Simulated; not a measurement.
**H$_{4}$O$_{3}$STi: density, localisation and related maps**

The calculation's input:

```
crystal:
  periodic: [false, false, false]
  atoms:
    - { symbol: Ti, position_ang: [0.368863, -0.00664, 0.778911] }
    - { symbol: O, position_ang: [-1.636844, 0.821658, -2.020702] }
    - { symbol: S, position_ang: [1.164418, -0.890516, -0.951796] }
    - { symbol: H, position_ang: [-0.715455, 0.532944, -2.178384] }
    - { symbol: O, position_ang: [1.412961, 1.253511, 1.527084] }
    - { symbol: O, position_ang: [-0.288611, -1.184926, 1.970289] }
    - { symbol: H, position_ang: [-2.112001, -0.027089, -2.108213] }
    - { symbol: H, position_ang: [2.21224, 1.647458, 1.131856] }
    - { symbol: H, position_ang: [-0.40537, -2.146299, 1.851056] }
basis:
  gaussian: { orbitals: def2-SVP }
hamiltonian:
  xc: pbe
  dispersion: d4
relax:
  f_tol: 0.03
  max_steps: 50
output:
  orbitals: {}
```

Run with:

```sh
dft run input.yaml --threads 2 --pin off --max-ram 3072MiB --backend cpu --events-out ev --progress --plain --runs-dir out
```

The fields are those of the run's last geometry, not of the input's.

Level of theory: RKS PBE-D4/def2-SVP.

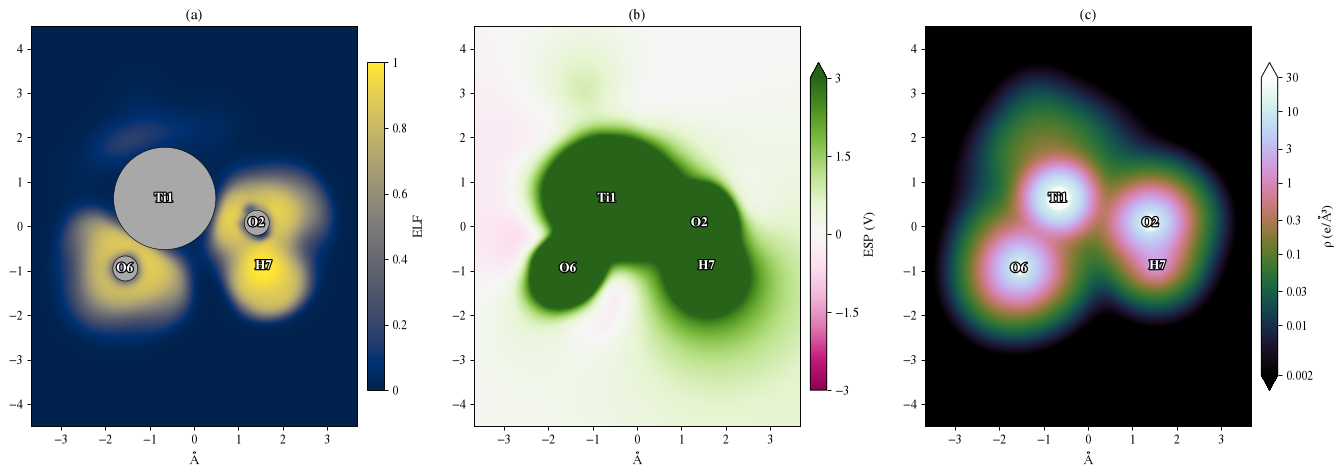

Figure 1. (a) electron localisation function; (b) molecular electrostatic potential; (c) electron density on the plane of atoms Ti1, O2 and H7. Grey discs cover the atomic cores in the ELF map.

Describe what can be read from this map.

- The section cuts through Ti, O and H sites.
- Ti–O (1.81 Å): ρ is about 0.98 e/Å³ halfway; the ELF peaks at about 0.85 in the valence shell of O, 0.5 Å from its nucleus, and drops to about 0.20 between the two atoms.
- O–H (0.98 Å): the density is about 3.6 e/Å³ at the midpoint; the ELF climbs to about 1 towards the hydrogen, as it does in any bond to H (an ordinary covalent bond to hydrogen).
- In this plane, outside the dense part of the molecule, the potential is most negative (−0.6 V) near O6.

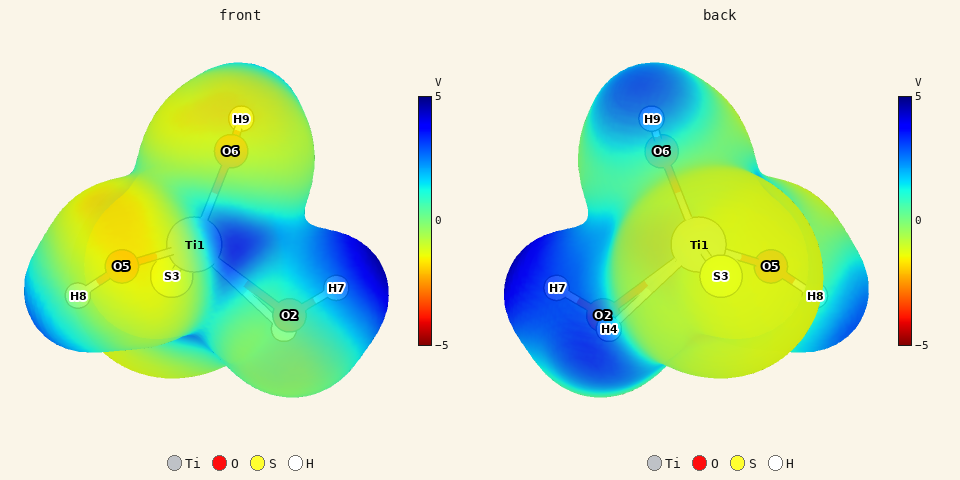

Figure 2. The electrostatic potential painted on the density surface at 0.004 e/bohr³, seen from the front and from behind; red is negative and blue positive.

Describe the electrostatic potential map.

The most negative region (about −1.7 V) lies over O5, the most positive (about +4.4 V) over H7. O5 is a likely acceptor of a hydrogen bond.

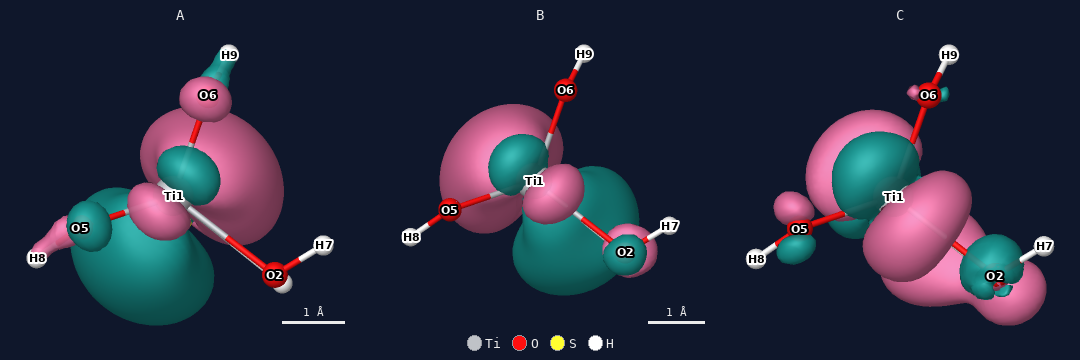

Figure 3. Three frontier orbitals at ±0.1 Å⁻³ᐟ² (teal and pink are the two phases), in no order.

Order the three orbitals by energy and name them.

B is the HOMO−1 (−5.69 eV). Its weight (Hirshfeld) is mainly on S3 (about 70 %) and Ti1 (about 20 %). A is the HOMO (−5.36 eV). It lies mainly on S3 (about 75 %) and Ti1 (about 20 %). C is the LUMO (−2.19 eV). It lies mainly on Ti1 (about 70 %) and S3 (about 15 %).

What is the HOMO–LUMO gap?

3.17 eV between the orbital energies.

Cost: the PBE-D4/def2-SVP relaxation behind this (9 atoms in its input) took 26 s of wall time on 2 threads of Intel Xeon Platinum 8488C (Sapphire Rapids), with a peak memory of 0.18 GiB. The host was shared, and the program was a development build.
